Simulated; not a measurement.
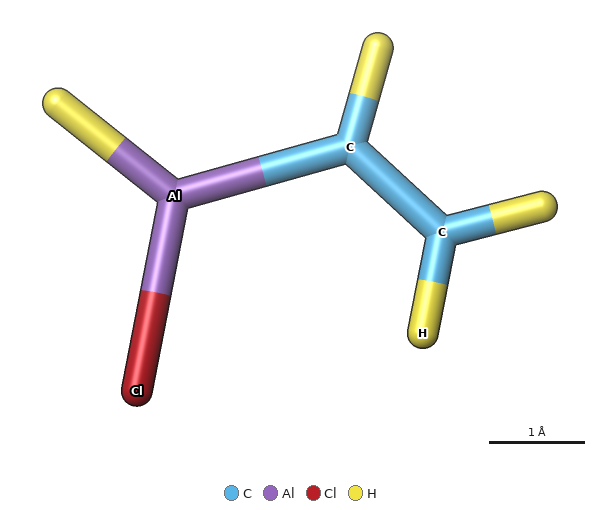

Figure 1. The input geometry (stick view, seen at a tilt). Sticks mark near contacts.

# Geometry relaxation, with input and output: C2H4AlCl

C2H4AlCl, computed with HF/3-21G, RHF.

The geometry comes from this level: PBE0-D4/def2-TZVP. Figures and captions count atoms from 1; the log counts them from 0 in places.

Input
```yaml
crystal:
  periodic: [false, false, false]
  atoms:
    - {symbol: C, position_ang: [-0.360500, 1.303800, -0.310600]}
    - {symbol: C, position_ang: [0.455600, 0.478900, 0.350300]}
    - {symbol: Al, position_ang: [0.279600, -1.437300, 0.212700]}
    - {symbol: Cl, position_ang: [-1.264200, -2.156100, -1.022900]}
    - {symbol: H, position_ang: [-1.156200, 0.930300, -0.951000]}
    - {symbol: H, position_ang: [-0.276800, 2.387000, -0.246600]}
    - {symbol: H, position_ang: [1.226800, 0.936000, 0.970800]}
    - {symbol: H, position_ang: [1.187800, -2.499800, 0.941600]}
basis:
  gaussian:
    orbitals: 3-21G.json
hamiltonian:
  xc: hf
relax:
  f_tol: 0.002
output: {orbitals: {seedname: orbitals}}
```

Hardware: 1 thread of Arm Neoverse V1, 24 GiB of memory available, shared host.

Launch command:
```bash
dft run job.yaml --threads 1 --pin off --max-ram 3480MiB --events-out events.jsonl --progress --plain --runs-dir runs
```

Log
```
The last accepted step is kept in runs//last_step.txt (removed where the run ends without a failure and the disk answers)
Functional definition: HF
  name "HF"
  exchange = exact_x
  correlation = 0
679 factors; integrals over basis functions are off by at most 5.3e-4 eV
mean field evaluation 1: about -21102.7435 eV, gradient 2.1e1 eV
mean field evaluation 2: about -21102.8767 eV, gradient 2.1e1 eV
mean field evaluation 4: about -21104.2638 eV, gradient 1.9e0 eV
mean field evaluation 8: about -21104.2805 eV, gradient 8.7e-5 eV
mean field -21104.28045779 eV, -775.5680018287 hartree, gradient 3.0e-5 eV, S^2 0.000000; 0 other end points of the search recorded, 0 dependent functions left out
the calculation of the forces begins
reference -21104.28045779 eV, -775.5680018287 hartree; 23, 23 occupied and 29, 29 virtual orbitals, 679 factors
relax step   1: F+E_penalty+E_count = -21104.28045779 eV  Δ(F+E_penalty+E_count) = +0.000e0 eV  max|allowed force component| = 1.338e0 eV/Å  Δτ_max = 0.0000 Å  (33 SCF iters, accepted)
these checks for a lower state are left out or cut short: starts, cluster_reference, orbital_swaps, neighbouring_geometries, increment
679 factors; integrals over basis functions are off by at most 5.5e-4 eV
mean field evaluation 16: about -21104.3863 eV, gradient 5.3e-3 eV
mean field -21104.38626654 eV, -775.5718902285 hartree, gradient 6.9e-5 eV, S^2 0.000000; 0 other end points of the search recorded, 0 dependent functions left out
the calculation of the forces begins
reference -21104.38626654 eV, -775.5718902285 hartree; 23, 23 occupied and 29, 29 virtual orbitals, 679 factors
relax step   2: F+E_penalty+E_count = -21104.38626654 eV  Δ(F+E_penalty+E_count) = -1.058e-1 eV  max|allowed force component| = 2.777e-1 eV/Å  Δτ_max = 0.0662 Å  (32 SCF iters, accepted)
these checks for a lower state are left out or cut short: starts, cluster_reference, orbital_swaps, neighbouring_geometries, increment
679 factors; integrals over basis functions are off by at most 5.5e-4 eV
mean field -21104.38997112 eV, -775.5720263692 hartree, gradient 7.1e-5 eV, S^2 0.000000; 0 other end points of the search recorded, 0 dependent functions left out
the calculation of the forces begins
reference -21104.38997112 eV, -775.5720263692 hartree; 23, 23 occupied and 29, 29 virtual orbitals, 679 factors
relax step   3: F+E_penalty+E_count = -21104.38997112 eV  Δ(F+E_penalty+E_count) = -3.705e-3 eV  max|allowed force component| = 4.820e-2 eV/Å  Δτ_max = 0.0117 Å  (34 SCF iters, accepted)
these checks for a lower state are left out or cut short: starts, cluster_reference, orbital_swaps, neighbouring_geometries, increment
679 factors; integrals over basis functions are off by at most 5.5e-4 eV
mean field evaluation 32: about -21104.3893 eV, gradient 7.1e-5 eV
mean field -21104.38929390 eV, -775.5720014820 hartree, gradient 7.1e-5 eV, S^2 0.000000; 0 other end points of the search recorded, 0 dependent functions left out
the calculation of the forces begins
reference -21104.38929390 eV, -775.5720014820 hartree; 23, 23 occupied and 29, 29 virtual orbitals, 679 factors
relax step   4: F+E_penalty+E_count = -21104.38929390 eV  Δ(F+E_penalty+E_count) = +6.772e-4 eV  max|allowed force component| = 1.292e-1 eV/Å  Δτ_max = 0.0094 Å  (34 SCF iters, rejected (line search))
these checks for a lower state are left out or cut short: starts, cluster_reference, orbital_swaps, neighbouring_geometries, increment
679 factors; integrals over basis functions are off by at most 5.5e-4 eV
mean field -21104.39009848 eV, -775.5720310499 hartree, gradient 7.1e-5 eV, S^2 0.000000; 0 other end points of the search recorded, 0 dependent functions left out
the calculation of the forces begins
reference -21104.39009848 eV, -775.5720310499 hartree; 23, 23 occupied and 29, 29 virtual orbitals, 679 factors
relax step   5: F+E_penalty+E_count = -21104.39009848 eV  Δ(F+E_penalty+E_count) = -1.274e-4 eV  max|allowed force component| = 6.781e-3 eV/Å  Δτ_max = 0.0044 Å  (34 SCF iters, accepted)
these checks for a lower state are left out or cut short: starts, cluster_reference, orbital_swaps, neighbouring_geometries, increment
679 factors; integrals over basis functions are off by at most 5.5e-4 eV
mean field -21104.39010788 eV, -775.5720313953 hartree, gradient 7.1e-5 eV, S^2 0.000000; 0 other end points of the search recorded, 0 dependent functions left out
the calculation of the forces begins
reference -21104.39010788 eV, -775.5720313953 hartree; 23, 23 occupied and 29, 29 virtual orbitals, 679 factors
relax step   6: F+E_penalty+E_count = -21104.39010788 eV  Δ(F+E_penalty+E_count) = -9.399e-6 eV  max|allowed force component| = 1.345e-3 eV/Å  Δτ_max = 0.0021 Å  (35 SCF iters, accepted)
679 factors; integrals over basis functions are off by at most 5.5e-4 eV
mean field evaluation 64: about -21104.3901 eV, gradient 1.2e-5 eV
```

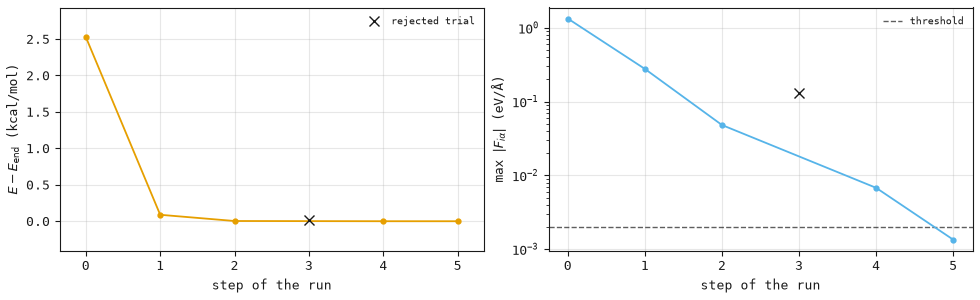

Figure 2. Progress of the relaxation, step by step (the first geometry is step 0 here and step 1 in the log).

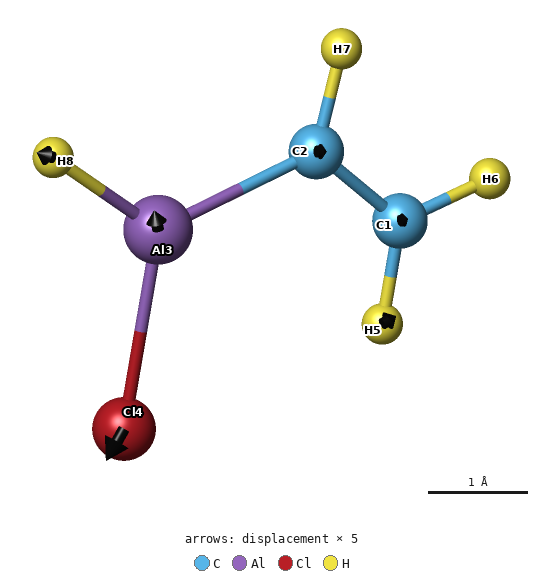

Figure 3. The starting structure with the displacements as black arrows, magnified 5 times (ball-and-stick view, seen at a tilt). The two geometries are laid on each other by the best rigid fit. After 5 geometry steps the energy has fallen by 2.53 kcal/mol. Largest force component: 1.3 eV/Å at the start, 0.0013 eV/Å at the end. The line search rejected the trial step at point 3 (counted from 0) and went back. The largest move after the best rigid fit is that of Cl4, 0.075 Å. By element the largest moves are Cl 0.075 Å, Al 0.044 Å, H 0.041 Å, C 0.024 Å. Distances before and after: Al3–Cl4 2.104 → 2.213 Å, C2–Al3 1.929 → 1.949 Å, C1–H5 1.088 → 1.075 Å, C1–C2 1.335 → 1.329 Å. Among the angles that change: C2–Al3–H8 125.7° → 128.7°, Al3–C2–H7 121.4° → 119.1°. (Atoms are counted from 1 in the order of the input.)

```
mean field -21104.39010788 eV, -775.5720313953 hartree, gradient 7.1e-5 eV, S^2 0.000000; 1 other end points of the search recorded, 0 dependent functions left out
the calculation of the forces begins
reference -21104.39010788 eV, -775.5720313953 hartree; 23, 23 occupied and 29, 29 virtual orbitals, 679 factors
Total energy: -21104.39010788 eV, -775.5720313953 hartree
Atom 0 at    -0.362474     1.322956    -0.311490 Å, force    -0.000403     0.000352    -0.000664 eV/Å
Atom 1 at     0.450285     0.501912     0.344662 Å, force    -0.000571    -0.000546     0.000435 eV/Å
Atom 2 at     0.314122    -1.439735     0.240341 Å, force    -0.000048     0.001130     0.000344 eV/Å
Atom 3 at    -1.304498    -2.208970    -1.057780 Å, force     0.000065    -0.000517    -0.000028 eV/Å
Atom 4 at    -1.153223     0.965294    -0.946168 Å, force     0.000032    -0.000582    -0.000776 eV/Å
Atom 5 at    -0.274358     2.393618    -0.244131 Å, force     0.000331     0.000661     0.001345 eV/Å
Atom 6 at     1.219031     0.942282     0.961806 Å, force     0.000607    -0.000926    -0.000749 eV/Å
Atom 7 at     1.203213    -2.534558     0.957061 Å, force    -0.000014     0.000429     0.000094 eV/Å
Dipole moment:     0.456844     0.494918     0.365569 e Å
```

Trajectory as extended XYZ (Å, eV, eV/Å), 6 frames, from step=1 to step=6
```
8
Properties=species:S:1:pos:R:3:forces:R:3 step=1 energy=-21104.28046
C    -0.3605    1.3038   -0.3106   -0.0399   0.0337  -0.0307
C     0.4556    0.4789    0.3503   -0.0361   0.8641  -0.0330
Al    0.2796   -1.4373    0.2127    1.3376   0.3218   1.0724
Cl   -1.2642   -2.1561   -1.0229   -1.3051  -0.6233  -1.0450
H    -1.1562    0.9303   -0.9510    0.3046   0.2314   0.2446
H    -0.2768    2.3870   -0.2466   -0.0480  -0.4468  -0.0371
H     1.2268    0.9360    0.9708   -0.2532  -0.2524  -0.2038
H     1.1878   -2.4998    0.9416    0.0401  -0.1285   0.0328
8
Properties=species:S:1:pos:R:3:forces:R:3 step=2 energy=-21104.38627
C    -0.3604    1.3199   -0.3101   -0.0271  -0.0579  -0.0271
C     0.4521    0.4954    0.3468   -0.0520   0.2777  -0.0402
Al    0.3050   -1.4401    0.2331    0.2368   0.0003   0.1888
Cl   -1.3014   -2.2018   -1.0530   -0.1779  -0.0867  -0.1427
H    -1.1517    0.9592   -0.9476    0.0745   0.0524   0.0626
H    -0.2753    2.3933   -0.2447    0.0099  -0.0970   0.0098
H     1.2195    0.9429    0.9642   -0.0373  -0.0864  -0.0302
H     1.2043   -2.5257    0.9556   -0.0270  -0.0025  -0.0208
8
Properties=species:S:1:pos:R:3:forces:R:3 step=3 energy=-21104.38997
C    -0.3612    1.3239   -0.3126   -0.0310  -0.0341   0.0119
C     0.4494    0.5011    0.3447    0.0046   0.0482  -0.0094
Al    0.3142   -1.4399    0.2402    0.0226  -0.0041   0.0206
Cl   -1.3028   -2.2095   -1.0549   -0.0290  -0.0126  -0.0238
H    -1.1531    0.9668   -0.9465    0.0097   0.0004  -0.0059
H    -0.2747    2.3945   -0.2441    0.0163   0.0024   0.0021
H     1.2173    0.9426    0.9621    0.0067  -0.0102   0.0047
H     1.2029   -2.5367    0.9555    0.0000   0.0100  -0.0002
8
Properties=species:S:1:pos:R:3:forces:R:3 step=4 energy=-21104.38929 accepted=F
C    -0.3672    1.3234   -0.3054    0.0903  -0.0004  -0.1292
C     0.4495    0.5018    0.3448   -0.0230  -0.0072   0.0407
Al    0.3141   -1.4399    0.2405   -0.0120  -0.0006  -0.0110
Cl   -1.3057   -2.2106   -1.0572    0.0113   0.0049   0.0086
H    -1.1500    0.9664   -0.9500   -0.0393  -0.0022   0.0430
H    -0.2723    2.3938   -0.2457   -0.0299   0.0069   0.0424
H     1.2191    0.9418    0.9610    0.0017   0.0004   0.0047
H     1.2045   -2.5339    0.9563    0.0011  -0.0017   0.0009
8
Properties=species:S:1:pos:R:3:forces:R:3 step=5 energy=-21104.39010
C    -0.3627    1.3224   -0.3116    0.0058   0.0044   0.0047
C     0.4508    0.5023    0.3450   -0.0028  -0.0068  -0.0020
Al    0.3141   -1.4393    0.2412    0.0027  -0.0015  -0.0032
Cl   -1.3045   -2.2069   -1.0580   -0.0011  -0.0016   0.0003
H    -1.1529    0.9637   -0.9463   -0.0009  -0.0001   0.0009
H    -0.2754    2.3931   -0.2444    0.0001   0.0003  -0.0014
H     1.2199    0.9425    0.9618   -0.0030   0.0041  -0.0007
H     1.2029   -2.5351    0.9567   -0.0008   0.0011   0.0013
8
Properties=species:S:1:pos:R:3:forces:R:3 step=6 energy=-21104.39011
C    -0.3625    1.3230   -0.3115   -0.0004   0.0004  -0.0007
C     0.4503    0.5019    0.3447   -0.0006  -0.0005   0.0004
Al    0.3141   -1.4397    0.2403    0.0000   0.0011   0.0003
Cl   -1.3045   -2.2090   -1.0578    0.0001  -0.0005   0.0000
H    -1.1532    0.9653   -0.9462    0.0000  -0.0006  -0.0008
H    -0.2744    2.3936   -0.2441    0.0003   0.0007   0.0013
H     1.2190    0.9423    0.9618    0.0006  -0.0009  -0.0007
H     1.2032   -2.5346    0.9571    0.0000   0.0004   0.0001
```

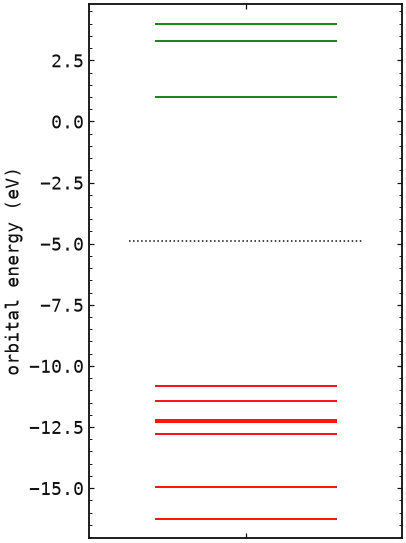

Figure 4. Orbital energies near the frontier; the dotted line parts filled from empty levels, and levels within 0.02 eV of each other stand side by side. Highest filled −10.83 eV, lowest empty 1.02 eV, 11.85 eV apart.

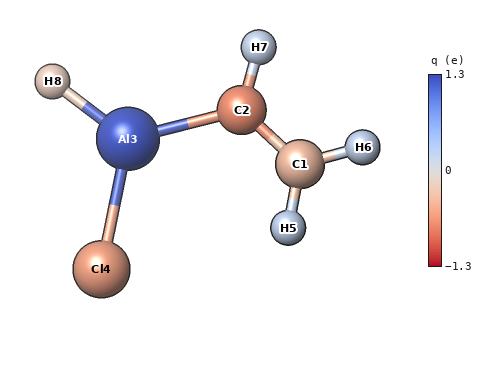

Figure 5. Mulliken charges, as the colour of each atom (ball-and-stick view, seen on its broad side; atoms are numbered from 1 in the order of the input; Mulliken charges depend strongly on the basis). By element: C −0.73 to −0.36, Al +1.23, Cl −0.58 and H −0.23 to +0.23 e.

Key numbers

| quantity | value |
| --- | --- |
| outcome | converged |
| total energy | −775.572031 hartree |
| basis functions | 52 |
| largest force | 0.002 eV/Å |
| SCF solution under orbital rotations | stable |
| HOMO | −10.83 eV |
| LUMO | 1.02 eV |
| dipole moment | 3.68 D |
| wall time | 6 s |
| peak memory | 0.11 GiB |
